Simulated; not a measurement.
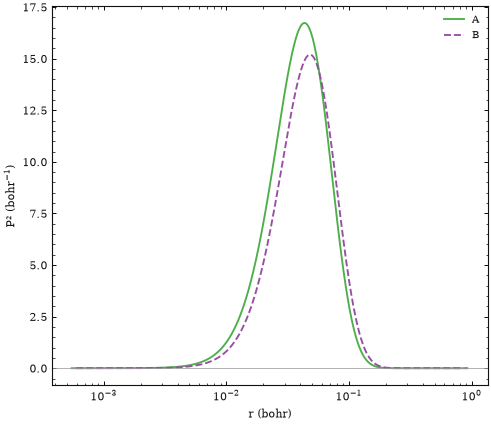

Two nuclei with the same 20 electrons, [Ar] 4s2, were computed: Po⁶⁴⁺; U⁷²⁺. Level of theory: Dirac Kohn-Sham, BLYP, spin-unpolarised, spherical densities, point nucleus. Computed with the in-house radial solver.

The plot shows P² of the 2p3/2 orbital in both runs (large components where relativistic).

> Which curve belongs to which run?

A is U⁷²⁺ (⟨r⟩ = 0.0554 bohr, eigenvalue −23.04 keV); B is Po⁶⁴⁺ (⟨r⟩ = 0.0614 bohr, eigenvalue −18.69 keV). The larger nuclear charge pulls the orbital in.

Time and hardware: of two timed runs behind this, the shorter needed 0.06 s of wall time and the longer 0.07 s, on one thread (processor not recorded).
